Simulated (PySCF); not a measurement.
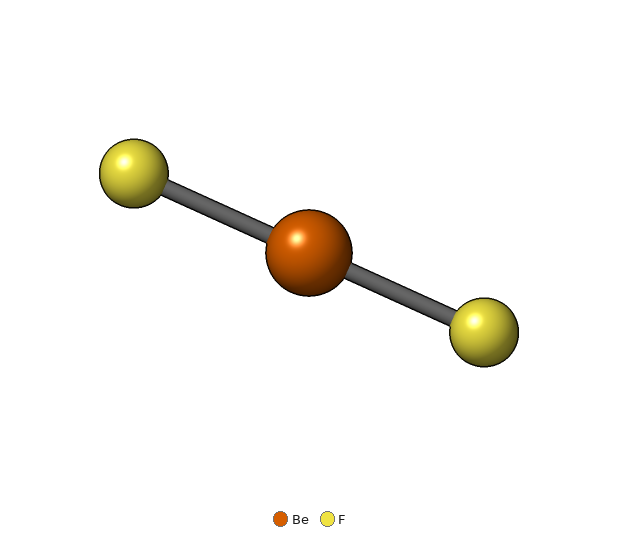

Harmonic vibrations computed with RKS-based PBE0, Be def2-TZVP, F def2-TZVP; non-relativistic; density fitting (PySCF 2.14.0) at a stationary point of the same level.

Question: How many imaginary frequencies does it have?

Answer: A minimum: no imaginary frequency, and the lowest mode lies at 343 cm⁻¹.

Question: How many vibrational modes are there, and where do they lie?

Answer: 4 modes: 343, 343, 725, 1572 cm⁻¹.

Run time: the PySCF run behind this (3 atoms in its input) took 5.5 s of wall time on 2 threads of Arm Neoverse V2. The host was shared with other jobs.
